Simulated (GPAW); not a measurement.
# Where the electrons go in ZnSiP₂

ZnSiP₂, tetragonal, space group I4̄2d (No. 122), with a = 5.425 Å and c = 10.526 Å. The map shows the electron density less that of free, spherical, neutral atoms set at the same places, in a plane through a P atom and its nearest Si neighbour. It comes from a density by PBE in GPAW (a 450 eV cutoff and 4 × 4 × 4 k-points). The cell and the atoms were relaxed with PBE first. Green marks more electrons than in the free atoms, pink fewer; grey discs hide the 0.65 Å about each nucleus in or near the plane.

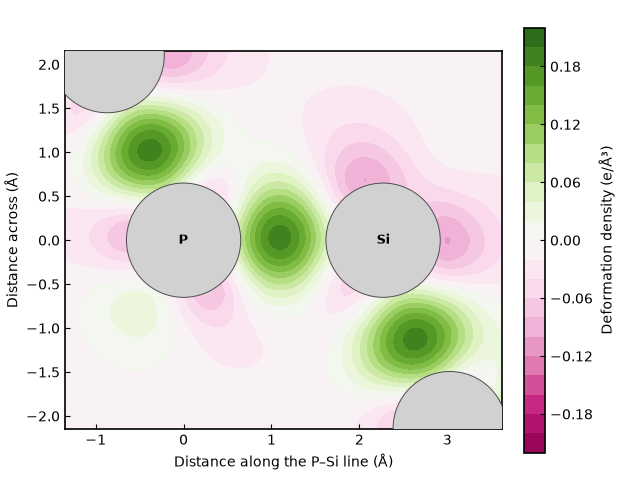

P and Si are 2.27 Å apart, and the deformation density between them is highest about halfway, at 0.203 e/Å³. This pile-up between the nuclei is the sign of a covalent bond. Summed over the region nearest to each atom, the charges are P −0.18 e, Si +0.14 e and Zn +0.21 e (positive: electrons lost).

Unless a measurement is named, the values are calculated.

Run time: 15 s on 4 MPI ranks of Arm Neoverse V2, shared host (GPAW, SCF and density, PBE, ZnSiP2, 8 atoms, k-mesh 4×4×4, cutoff 450 eV).
